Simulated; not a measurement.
C$_{8}$H$_{17}$CuOS (charge +1, doublet)

The calculation's input:

```
crystal:
  periodic: [false, false, false]
  atoms:
    - {symbol: Cu, position_ang: [0.316092, -0.921266, 0.461011]}
    - {symbol: S, position_ang: [0.403356, -0.235500, 2.555972]}
    - {symbol: C, position_ang: [-0.519497, 1.399646, 2.561845]}
    - {symbol: C, position_ang: [0.523212, 2.444812, 2.969685]}
    - {symbol: C, position_ang: [1.864017, 2.033191, 2.349702]}
    - {symbol: C, position_ang: [2.082482, 0.568087, 2.718871]}
    - {symbol: H, position_ang: [-1.357188, 1.292386, 3.276591]}
    - {symbol: H, position_ang: [-0.927359, 1.569918, 1.547787]}
    - {symbol: H, position_ang: [0.197611, 3.451565, 2.638185]}
    - {symbol: H, position_ang: [0.611338, 2.476636, 4.075704]}
    - {symbol: H, position_ang: [1.835593, 2.148657, 1.244728]}
    - {symbol: H, position_ang: [2.704391, 2.651947, 2.725413]}
    - {symbol: H, position_ang: [2.803262, 0.023595, 2.080804]}
    - {symbol: H, position_ang: [2.370972, 0.434031, 3.780356]}
    - {symbol: O, position_ang: [0.397995, -1.341463, -1.297895]}
    - {symbol: C, position_ang: [-0.654978, -1.333866, -2.219126]}
    - {symbol: C, position_ang: [-1.922059, -0.696139, -1.641944]}
    - {symbol: C, position_ang: [-0.151249, -0.614556, -3.492229]}
    - {symbol: C, position_ang: [-0.885170, -2.849978, -2.547304]}
    - {symbol: H, position_ang: [-2.760187, -0.718934, -2.366060]}
    - {symbol: H, position_ang: [-2.252367, -1.238338, -0.730441]}
    - {symbol: H, position_ang: [-1.731297, 0.367133, -1.385150]}
    - {symbol: H, position_ang: [0.059351, 0.448801, -3.264931]}
    - {symbol: H, position_ang: [-0.931341, -0.665638, -4.276777]}
    - {symbol: H, position_ang: [0.773814, -1.088210, -3.870874]}
    - {symbol: H, position_ang: [-1.209589, -3.392053, -1.638636]}
    - {symbol: H, position_ang: [0.041153, -3.307778, -2.939946]}
    - {symbol: H, position_ang: [-1.682366, -2.906692, -3.315361]}
basis:
  gaussian: {orbitals: def2-TZVP, fitting: {mean_field: def2-universal-jkfit}, initial_orbitals: start.molden}
total_charge: 1
magnetization: {spin_polarized: true, initial_magnetization: 1}
hamiltonian: {xc: pbe0, dispersion: d4}
scf: {omitted_lower_state_checks: [starts]}
output: {orbitals: {seedname: orbitals}}
```

Run with:

```sh
dft run in.yaml --threads 2 --pin off --events-out ev --progress --plain --max-ram 22528MiB --backend cuda --devices 0, --max-vram 18GiB
```

Geometry: PBE-D4/def2-SVP.

The calculation used an electronic-structure code, UKS PBE0-D4/def2-TZVP.

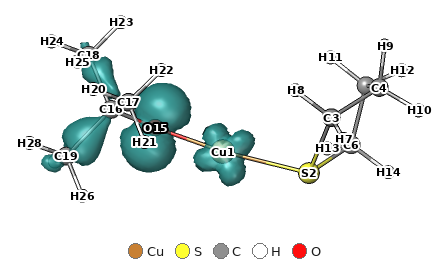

Figure 1. Isosurface of the spin density at +0.04 e/Å³ (teal), seen from one side.

### Describe the spin distribution.

The unpaired spin (1 electron) lies mostly on O15 (about 0.6), Cu1 (about 0.2) and C19 (about 0.1), in electrons by Hirshfeld's partition.

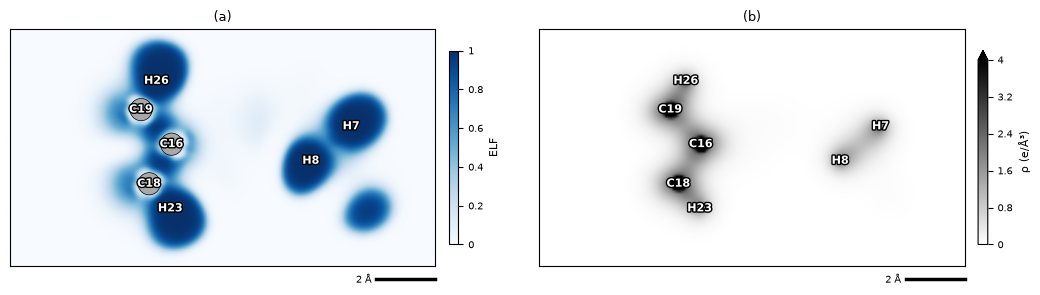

Figure 2. (a) electron localisation function; (b) electron density on the plane of atoms C16, C19 and H26. Grey discs cover the atomic cores in the ELF map.

### What do the fields say about this system?

The plane passes through H and C nuclei. C–C (1.55 Å): ρ is about 1.6 e/Å³ halfway; the ELF peaks at about 0.95 between the atoms; localised, covalent bonding. C–H (1.11 Å): the density is about 2 e/Å³ at the midpoint; the ELF climbs to about 1 towards the hydrogen, as it does in any bond to H; an ordinary covalent bond to hydrogen. C–C (1.57 Å): the density is about 1.5 e/Å³ at the midpoint; the ELF peaks at about 0.95 between the atoms: a covalent bond.

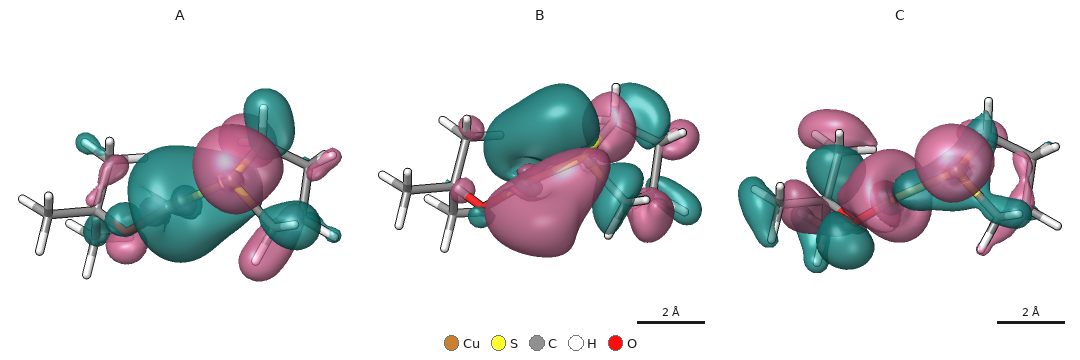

Figure 3. Three frontier orbitals at ±0.06 Å⁻³ᐟ² (teal and pink are the two phases), in no order.

### Which picture is the HOMO−1, the HOMO and the LUMO? All are α orbitals.

C is the HOMO−1 (α) (−12.09 eV). Its weight (Hirshfeld) is mainly on Cu1 (about 30 %), O15 (about 25 %), S2 (about 15 %), C16 (about 5 %) and C17 (about 5 %). A is the HOMO (α) (−11.59 eV). It lies mainly on S2 (about 40 %) and Cu1 (about 35 %). B is the LUMO (α) (−4.29 eV). By Hirshfeld shares it lies mainly on S2 (about 40 %), Cu1 (about 20 %), C6 (about 10 %) and C3 (about 10 %).

### What is the gap between the highest occupied and lowest empty α orbitals?

7.30 eV between the orbital energies.

The PBE0-D4/def2-TZVP single point behind this (28 atoms in its input) needed 4.9 s (wall time) on one NVIDIA H100 GPU, with 2 threads of AMD EPYC 7R13. The host and GPU were shared, so the time is rough. The program was a development build.
